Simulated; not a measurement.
**Ge: molecular dynamics (part 1 of 3)**

Ge (Fd-3m, 16 atoms in the cell), computed with DFT, PBE, plane waves, PAW, no spin polarisation.

The structure was built on a prototype by a generator. The geometry comes from this level: r2SCAN. It belongs to a series of runs on one base structure; here: npt_langevin at 450 K. Figures and captions count atoms from 1; the log counts them from 0 in places.

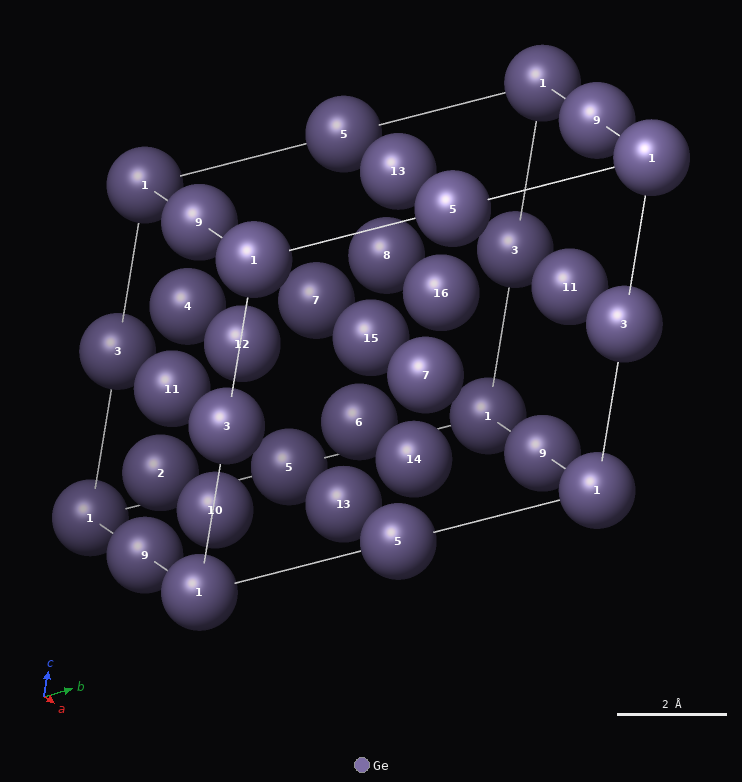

Figure 1. The structure as given in the input (spheres-only view of the cell of the calculation, seen slightly off an axis; atoms are numbered from 1 in the order of the input). An atom can appear more than once, as a periodic image.

Input
```yaml
crystal:
  lattice:
    - [0.0, 5.6737470243, 5.6737470243]
    - [5.6737470243, 0.0, 5.6737470243]
    - [5.6737470243, 5.6737470243, 0.0]
  atoms:
    - { symbol: Ge, position: [0.0, 0.0, 0.0] }
    - { symbol: Ge, position: [0.125, 0.125, 0.125] }
    - { symbol: Ge, position: [0.0, 0.0, 0.5] }
    - { symbol: Ge, position: [0.125, 0.125, 0.625] }
    - { symbol: Ge, position: [0.0, 0.5, 0.0] }
    - { symbol: Ge, position: [0.125, 0.625, 0.125] }
    - { symbol: Ge, position: [0.0, 0.5, 0.5] }
    - { symbol: Ge, position: [0.125, 0.625, 0.625] }
    - { symbol: Ge, position: [0.5, 0.0, 0.0] }
    - { symbol: Ge, position: [0.625, 0.125, 0.125] }
    - { symbol: Ge, position: [0.5, 0.0, 0.5] }
    - { symbol: Ge, position: [0.625, 0.125, 0.625] }
    - { symbol: Ge, position: [0.5, 0.5, 0.0] }
    - { symbol: Ge, position: [0.625, 0.625, 0.125] }
    - { symbol: Ge, position: [0.5, 0.5, 0.5] }
    - { symbol: Ge, position: [0.625, 0.625, 0.625] }
kpoints:
  mp_grid: { grid: [2, 2, 2] }
hamiltonian:
  xc: pbe
scf:
  occupations: { method: fermi_dirac, width: 0.039 }
md:
  ensemble: npt_langevin
  temperature: 450
  timestep: 3.0
  n_steps: 20
  initial_velocities: maxwell_boltzmann
  seed: 9387
```

Launched with:
```bash
dft run input.yaml --threads 4 --pin off --max-ram 3686MiB --backend cpu --events-out ev --progress --plain --runs-dir out
```

Output
```
Warning: md: disabling space-group detection — thermal motion breaks the input geometry's symmetry, so no spatial operation reduces the k-mesh or symmetrises the density; time reversal is kept, so that k and −k are solved as one point where they differ and the mesh holds both, and exact exchange and, on two spinor components, a DFT+U term hold to it where the run has them: on two components no moment then forms, and a state that bears one, which a typed moment (crystal.atoms[].spin; refused beside efield: under a hybrid functional) reaches, can lie lower, under hf by electronvolts; crystal.symmetry.detect: false (a key that needs symmetry detection or time reversal refuses this as the deck is read) with time_reversal: false beside it drops time reversal too
Engine: dft, aarch64-unknown-linux-gnu
Pseudopotentials: kind: paw
Pseudopotential: Ge, paw, valence charge 14, recommended cutoff 420 eV (normal), Ge.paw
Functional definition: PBE
  parameter kappa = 0.804
  parameter beta = 0.06672455060314922
  exchange = pbe_x(kappa = kappa, mu = beta*pi^2/3)
  correlation = pbe_c(beta = beta)
Crystal: 16 atoms, lattice volume = 365.292 Å³
Basis set: ecut = 420 eV (smoothed over ±3.0 %; plane waves to 437.0 eV, density to 1747.9 eV), 7631 PW (Γ), exchange–correlation on 120×120×120 points (8 copies of the dense FFT grid, shifted against one another)
Bands: 135, of which v1, the nominal top of the filled ones, is band 112 counted from 1 (111 counted from 0)
Symmetry: 1 space group operations
k-points: 8
Non-local potential: Ge, projectors of the file, l = 0: 2, l = 1: 2, l = 2: 3, l = 3: 1
PAW form: soft (Blöchl's): semilocal exchange-correlation on the pseudo side does not see the compensation charge
PAW one-centre angular grid: Ge, 590 points (default); XC on 64 Gauss nodes
Initial density: superposition of atomic densities (neutral atoms: chi_scale 0, normalization atom), corrected by the library's trained network
Initial wavefunctions: pseudopotential atomic-orbital guess
Functional: x = pbe(κ = 0.804, μ = 0.2195149727645171), c = pbe(β = 0.06672455060314922)
SCF iter   1: F=—  HF=-68717.539773 eV  |F-HF|=—  |Δ(HF+E_count)|=         —  Δρ=1.38e-3  dr2=9.37e-3  ethr=1.77e-3  ⟨swp⟩=6.0  Hψ=3666  notcnv=0  defer=1
preconditioner: auto → LDOS  [insulator: Δε(μ)=0.156 eV  Ē_g=22.533 eV  σ=0.039 eV  W_gap=0.63  n_scr=112 (ndim 8)  ℏωp=29.1 eV  f_vac=0.078  D(μ)=5.91/eV (n_scr^D=26)  ε∞_Penn≈2.7  β→1.0]
SCF iter   2: F=—  HF=-68717.535360 eV  |F-HF|=—  |Δ(HF+E_count)|=   4.41e-3  Δρ=1.43e-3  dr2=3.82e-3  ethr=4.18e-6  ⟨swp⟩=2.0  Hψ=2188  notcnv=0  defer=87
SCF iter   3: F=—  HF=-68717.530344 eV  |F-HF|=—  |Δ(HF+E_count)|=   5.02e-3  Δρ=1.72e-4  dr2=1.17e-4  ethr=1.71e-6  ⟨swp⟩=2.0  Hψ=1865  notcnv=0  defer=87
SCF iter   4: F=—  HF=-68717.530182 eV  |F-HF|=—  |Δ(HF+E_count)|=   1.62e-4  Δρ=5.15e-5  dr2=7.87e-6  ethr=5.21e-8  ⟨swp⟩=2.0  Hψ=1865  notcnv=0  defer=87
SCF iter   5: F=—  HF=-68717.530084 eV  |F-HF|=—  |Δ(HF+E_count)|=   9.84e-5  Δρ=6.92e-6  dr2=9.17e-8  ethr=3.51e-9  ⟨swp⟩=2.0  Hψ=1865  notcnv=0  defer=87
SCF iter   6: F=-68717.530083 eV  HF=-68717.530083 eV  |F-HF|=1.41e-8  |Δ(HF+E_count)|=   1.02e-7  Δρ=1.32e-6  dr2=8.61e-9  ethr=7.14e-12  ⟨swp⟩=4.0  Hψ=3811  notcnv=0
SCF 1 converged in 6 iterations: F = -68717.530083 eV  dr2 = 8.61e-9
  greatest PAW one-centre occupation: 0.998 electrons in one spin orbital (limit 2), on the Ge atom at site 9 (counted from 0), in its partial waves of l = 2
md step     0: t =     0.00 fs  T =   421.9 K  F+E_penalty+E_count = -68717.53008346 eV  E_kin = 0.872505 eV  conserved = -68716.88639567 eV  P_inst = 4.1273 GPa  V = 365.2918 Å³  selection 1  (6 SCF iters)
Crystal: 16 atoms, lattice volume = 365.325 Å³
Initial density: handed on by an earlier stage of this run
Initial wavefunctions: those handed on with the density
iter 1 solved again at ethr=1.12e-6 eV; its pass at ethr=3.10e-3 eV (dr2=2.50e-3 eV) is discarded
SCF iter   1: F=—  HF=-68717.520099 eV  |F-HF|=—  |Δ(HF+E_count)|=         —  Δρ=1.04e-3  dr2=1.95e-3  ethr=1.12e-6  ⟨swp⟩=2.5  Hψ=5132  notcnv=0
preconditioner: auto → LDOS  [insulator: Δε(μ)=0.125 eV  Ē_g=22.504 eV  σ=0.039 eV  W_gap=0.51  n_scr=112 (ndim 8)  ℏωp=29.1 eV  f_vac=0.083  D(μ)=5.96/eV (n_scr^D=26)  ε∞_Penn≈2.7  β→1.0]
SCF iter   2: F=—  HF=-68717.520206 eV  |F-HF|=—  |Δ(HF+E_count)|=   1.07e-4  Δρ=2.96e-4  dr2=7.03e-4  ethr=8.70e-7  ⟨swp⟩=2.2  Hψ=2080  notcnv=0
SCF iter   3: F=—  HF=-68717.520028 eV  |F-HF|=—  |Δ(HF+E_count)|=   1.78e-4  Δρ=1.15e-4  dr2=1.37e-4  ethr=3.14e-7  ⟨swp⟩=2.0  Hψ=1967  notcnv=0
SCF iter   4: F=—  HF=-68717.520001 eV  |F-HF|=—  |Δ(HF+E_count)|=   2.71e-5  Δρ=3.31e-5  dr2=7.49e-6  ethr=6.12e-8  ⟨swp⟩=2.0  Hψ=1260  notcnv=0
SCF iter   5: F=—  HF=-68717.519951 eV  |F-HF|=—  |Δ(HF+E_count)|=   4.93e-5  Δρ=7.30e-6  dr2=3.24e-7  ethr=3.34e-9  ⟨swp⟩=2.6  Hψ=1971  notcnv=0
SCF iter   6: F=—  HF=-68717.519951 eV  |F-HF|=—  |Δ(HF+E_count)|=   2.17e-8  Δρ=2.39e-6  dr2=2.92e-8  ethr=1.45e-10  ⟨swp⟩=2.0  Hψ=1977  notcnv=0
SCF iter   7: F=-68717.519951 eV  HF=-68717.519951 eV  |F-HF|=2.62e-10  |Δ(HF+E_count)|=   8.93e-9  Δρ=5.91e-7  dr2=1.28e-9  ethr=7.14e-12  ⟨swp⟩=4.0  Hψ=3163  notcnv=0
SCF 2 converged in 7 iterations: F = -68717.519951 eV  dr2 = 1.28e-9
  greatest PAW one-centre occupation: 0.998 electrons in one spin orbital (limit 2), on the Ge atom at site 0 (counted from 0), in its partial waves of l = 2
md step     1: t =     3.00 fs  T =   428.1 K  F+E_penalty+E_count = -68717.51995149 eV  E_kin = 0.885282 eV  conserved = -68716.88661393 eV  P_inst = 4.1386 GPa  V = 365.3248 Å³  selection 1  (7 SCF iters)
[... from here on the SCF iterations and repeated set-up lines of each step are left out, up to the last step ...]
SCF 3 converged in 7 iterations: F = -68717.490622 eV  dr2 = 1.22e-9
md step     2: t =     6.00 fs  T =   385.2 K  F+E_penalty+E_count = -68717.49062171 eV  E_kin = 0.796579 eV  conserved = -68716.88611132 eV  P_inst = 4.1385 GPa  V = 365.3981 Å³  selection 1  (7 SCF iters)
SCF 4 converged in 7 iterations: F = -68717.448783 eV  dr2 = 1.01e-9
md step     3: t =     9.00 fs  T =   360.1 K  F+E_penalty+E_count = -68717.44878312 eV  E_kin = 0.744828 eV  conserved = -68716.88588394 eV  P_inst = 4.1559 GPa  V = 365.5442 Å³  selection 1  (7 SCF iters)
SCF 5 converged in 7 iterations: F = -68717.401315 eV  dr2 = 9.46e-10
md step     4: t =    12.00 fs  T =   366.8 K  F+E_penalty+E_count = -68717.40131478 eV  E_kin = 0.758507 eV  conserved = -68716.88564911 eV  P_inst = 4.1648 GPa  V = 365.9215 Å³  selection 1  (7 SCF iters)
SCF 6 converged in 5 iterations: F = -68717.353707 eV  dr2 = 3.50e-9
md step     5: t =    15.00 fs  T =   346.1 K  F+E_penalty+E_count = -68717.35370693 eV  E_kin = 0.715731 eV  conserved = -68716.88521094 eV  P_inst = 4.1194 GPa  V = 366.4998 Å³  selection 1  (5 SCF iters)
SCF 7 converged in 5 iterations: F = -68717.311352 eV  dr2 = 4.42e-9
md step     6: t =    18.00 fs  T =   328.3 K  F+E_penalty+E_count = -68717.31135166 eV  E_kin = 0.679042 eV  conserved = -68716.88500870 eV  P_inst = 4.0291 GPa  V = 367.2676 Å³  selection 1  (5 SCF iters)
SCF 8 converged in 5 iterations: F = -68717.275256 eV  dr2 = 7.32e-9
md step     7: t =    21.00 fs  T =   303.7 K  F+E_penalty+E_count = -68717.27525648 eV  E_kin = 0.628178 eV  conserved = -68716.88485526 eV  P_inst = 3.8701 GPa  V = 368.3298 Å³  selection 1  (5 SCF iters)
SCF 9 converged in 5 iterations: F = -68717.243620 eV  dr2 = 6.78e-9
md step     8: t =    24.00 fs  T =   293.9 K  F+E_penalty+E_count = -68717.24362010 eV  E_kin = 0.607928 eV  conserved = -68716.88494496 eV  P_inst = 3.6690 GPa  V = 369.6427 Å³  selection 1  (5 SCF iters)
SCF 10 converged in 7 iterations: F = -68717.220775 eV  dr2 = 4.40e-9
md step     9: t =    27.00 fs  T =   308.2 K  F+E_penalty+E_count = -68717.22077500 eV  E_kin = 0.637461 eV  conserved = -68716.88497527 eV  P_inst = 3.4480 GPa  V = 371.0987 Å³  selection 1  (7 SCF iters)
SCF 11 converged in 7 iterations: F = -68717.204972 eV  dr2 = 2.89e-9
md step    10: t =    30.00 fs  T =   257.5 K  F+E_penalty+E_count = -68717.20497235 eV  E_kin = 0.532631 eV  conserved = -68716.88498542 eV  P_inst = 3.1681 GPa  V = 372.6347 Å³  selection 1  (7 SCF iters)
SCF 12 converged in 6 iterations: F = -68717.195010 eV  dr2 = 1.37e-9
md step    11: t =    33.00 fs  T =   255.4 K  F+E_penalty+E_count = -68717.19500995 eV  E_kin = 0.528171 eV  conserved = -68716.88518815 eV  P_inst = 2.8890 GPa  V = 374.3112 Å³  selection 1  (6 SCF iters)
SCF 13 converged in 5 iterations: F = -68717.194278 eV  dr2 = 5.24e-9
md step    12: t =    36.00 fs  T =   272.4 K  F+E_penalty+E_count = -68717.19427815 eV  E_kin = 0.563365 eV  conserved = -68716.88534476 eV  P_inst = 2.5794 GPa  V = 376.1973 Å³  selection 1  (5 SCF iters)
SCF 14 converged in 7 iterations: F = -68717.197941 eV  dr2 = 9.04e-9
md step    13: t =    39.00 fs  T =   290.1 K  F+E_penalty+E_count = -68717.19794096 eV  E_kin = 0.600016 eV  conserved = -68716.88545198 eV  P_inst = 2.2556 GPa  V = 378.1429 Å³  selection 1  (7 SCF iters)
SCF 15 converged in 7 iterations: F = -68717.203814 eV  dr2 = 4.18e-9
md step    14: t =    42.00 fs  T =   293.4 K  F+E_penalty+E_count = -68717.20381394 eV  E_kin = 0.606838 eV  conserved = -68716.88560584 eV  P_inst = 1.9269 GPa  V = 380.0714 Å³  selection 1  (7 SCF iters)
SCF 16 converged in 5 iterations: F = -68717.204270 eV  dr2 = 1.46e-8
md step    15: t =    45.00 fs  T =   287.2 K  F+E_penalty+E_count = -68717.20426984 eV  E_kin = 0.594015 eV  conserved = -68716.88556233 eV  P_inst = 1.5970 GPa  V = 382.0521 Å³  selection 1  (5 SCF iters)
SCF 17 converged in 5 iterations: F = -68717.199498 eV  dr2 = 3.71e-9
md step    16: t =    48.00 fs  T =   258.0 K  F+E_penalty+E_count = -68717.19949850 eV  E_kin = 0.533652 eV  conserved = -68716.88539435 eV  P_inst = 1.2629 GPa  V = 384.0498 Å³  selection 1  (5 SCF iters)
SCF 18 converged in 7 iterations: F = -68717.200052 eV  dr2 = 9.57e-9
md step    17: t =    51.00 fs  T =   261.7 K  F+E_penalty+E_count = -68717.20005230 eV  E_kin = 0.541162 eV  conserved = -68716.88574104 eV  P_inst = 0.9160 GPa  V = 386.2581 Å³  selection 1  (7 SCF iters)
SCF 19 converged in 7 iterations: F = -68717.208116 eV  dr2 = 3.12e-9
md step    18: t =    54.00 fs  T =   225.7 K  F+E_penalty+E_count = -68717.20811650 eV  E_kin = 0.466684 eV  conserved = -68716.88563754 eV  P_inst = 0.5281 GPa  V = 388.6039 Å³  selection 1  (7 SCF iters)
SCF 20 converged in 5 iterations: F = -68717.219564 eV  dr2 = 1.22e-8
md step    19: t =    57.00 fs  T =   225.8 K  F+E_penalty+E_count = -68717.21956351 eV  E_kin = 0.467007 eV  conserved = -68716.88557859 eV  P_inst = 0.2119 GPa  V = 390.6608 Å³  selection 1  (5 SCF iters)
Crystal: 16 atoms, lattice volume = 392.414 Å³
Basis set: ecut = 420 eV (smoothed over ±3.0 %; plane waves to 437.0 eV, density to 1747.9 eV), 8099 PW (Γ), exchange–correlation on 120×120×120 points (8 copies of the dense FFT grid, shifted against one another)
iter 1 solved again at ethr=5.29e-7 eV; its pass at ethr=3.10e-3 eV (dr2=1.18e-3 eV) is discarded
SCF iter   1: F=—  HF=-68717.212133 eV  |F-HF|=—  |Δ(HF+E_count)|=         —  Δρ=8.27e-4  dr2=1.15e-3  ethr=5.29e-7  ⟨swp⟩=2.6  Hψ=5176  notcnv=0
preconditioner: auto → LDOS  [metal: Δε(μ)=0.112 eV  Ē_g=22.228 eV  σ=0.039 eV  W_gap=0.46  n_scr=112 (ndim 8)  ℏωp=28.1 eV  f_vac=0.097  D(μ)=4.63/eV (n_scr^D=14)  β→1.0]
SCF iter   2: F=—  HF=-68717.233749 eV  |F-HF|=—  |Δ(HF+E_count)|=   2.16e-2  Δρ=1.92e-4  dr2=3.57e-4  ethr=5.14e-7  ⟨swp⟩=2.1  Hψ=1980  notcnv=0
SCF iter   3: F=—  HF=-68717.233660 eV  |F-HF|=—  |Δ(HF+E_count)|=   8.92e-5  Δρ=8.71e-5  dr2=8.74e-5  ethr=1.60e-7  ⟨swp⟩=2.0  Hψ=1975  notcnv=0
SCF iter   4: F=—  HF=-68717.233665 eV  |F-HF|=—  |Δ(HF+E_count)|=   5.64e-6  Δρ=2.84e-5  dr2=6.04e-6  ethr=3.90e-8  ⟨swp⟩=2.0  Hψ=1259  notcnv=0
SCF iter   5: F=—  HF=-68717.233812 eV  |F-HF|=—  |Δ(HF+E_count)|=   1.47e-4  Δρ=7.64e-6  dr2=6.19e-7  ethr=2.70e-9  ⟨swp⟩=2.2  Hψ=2002  notcnv=0
SCF iter   6: F=—  HF=-68717.233812 eV  |F-HF|=—  |Δ(HF+E_count)|=   6.72e-8  Δρ=1.70e-6  dr2=1.81e-8  ethr=2.76e-10  ⟨swp⟩=3.0  Hψ=2030  notcnv=0
SCF iter   7: F=-68717.233812 eV  HF=-68717.233812 eV  |F-HF|=4.07e-10  |Δ(HF+E_count)|=   1.49e-8  Δρ=5.52e-7  dr2=2.24e-9  ethr=7.14e-12  ⟨swp⟩=4.0  Hψ=3163  notcnv=0
SCF 21 converged in 7 iterations: F = -68717.233812 eV  dr2 = 2.24e-9
md step    20: t =    60.00 fs  T =   253.6 K  F+E_penalty+E_count = -68717.23381235 eV  E_kin = 0.524566 eV  conserved = -68716.88563277 eV  P_inst = -0.0389 GPa  V = 392.4143 Å³  selection 1  (7 SCF iters)
Basis set: ecut = 420 eV, 7727 PW (Γ), exchange–correlation on 120×120×120 points (8 copies of the dense FFT grid, shifted against one another)
Initial wavefunctions: pseudopotential atomic-orbital guess (no wavefunctions were taken with the density)
iter 1 solved again at ethr=1.56e-7 eV; its pass at ethr=3.10e-3 eV (dr2=3.49e-4 eV) is discarded
SCF iter   1: F=—  HF=-68717.234099 eV  |F-HF|=—  |Δ(HF+E_count)|=         —  Δρ=2.36e-6  dr2=4.31e-9  ethr=1.56e-7  ⟨swp⟩=3.0  Hψ=6087  notcnv=0
eigensolver tolerance schedule: the retry pair's looser diagonalisation over-reported the residual by 80837.13 of it (diagonalisation noise at an unbounded share of the residual, at the tolerance the schedule requests for it); recorded, not acted on — ethr = c·dr2/N_el stays at c = 1.0e-1
preconditioner: auto → LDOS  [metal: Δε(μ)=0.111 eV  Ē_g=22.228 eV  σ=0.039 eV  W_gap=0.46  n_scr=112 (ndim 8)  ℏωp=28.1 eV  f_vac=0.096  D(μ)=4.64/eV (n_scr^D=14)  β→1.0]
SCF iter   2: F=—  HF=-68717.234054 eV  |F-HF|=—  |Δ(HF+E_count)|=   4.50e-5  Δρ=1.09e-6  dr2=2.81e-9  ethr=1.93e-12  ⟨swp⟩=5.0  Hψ=3644  notcnv=0
SCF iter   3: F=-68717.234054 eV  HF=-68717.234054 eV  |F-HF|=2.91e-10  |Δ(HF+E_count)|=   3.70e-9  Δρ=2.93e-7  dr2=2.38e-10  ethr=1.25e-12  ⟨swp⟩=1.5  Hψ=3100  notcnv=0
SCF 22 converged in 3 iterations: F = -68717.234054 eV  dr2 = 2.38e-10
```

Cost: the PBE dynamics run behind this (16 atoms in its input) took 2.5 min of wall time on 4 threads of Arm Neoverse V1, with a peak memory of 1.7 GiB. The host was shared with other jobs. The program was a development build.
